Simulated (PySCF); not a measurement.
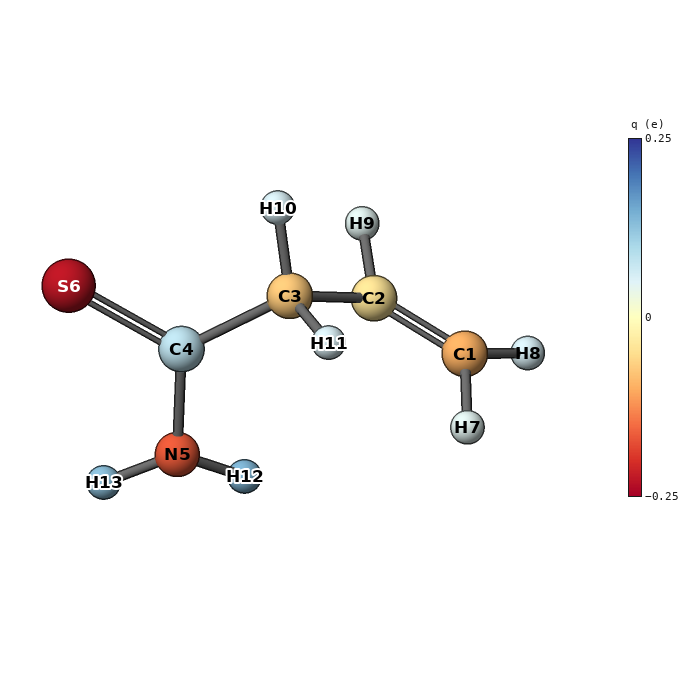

Atoms are coloured by their Hirshfeld charges. Geometry: a distorted geometry made from a computed GFN2-xTB structure, not a minimum. Method: PBE0/pcSseg-1, gas phase (PySCF 2.14.0).

Q: Which atom carries the highest charge (most positive or least negative)?

A: H12 (0.14 e).

Q: And the lowest?

A: S6 (−0.22 e).

Give the Hirshfeld charges atom by atom.

```csv
atom,value (e)
C1,−0.10
C2,−0.04
C3,−0.07
C4,0.08
N5,−0.16
S6,−0.22
H7,0.04
H8,0.06
H9,0.04
H10,0.05
H11,0.05
H12,0.14
H13,0.13
```

Run time: the PBE0/pcSseg-1 NMR shielding run behind this (13 atoms in its input) took 12 s of wall time on one thread (processor not recorded).
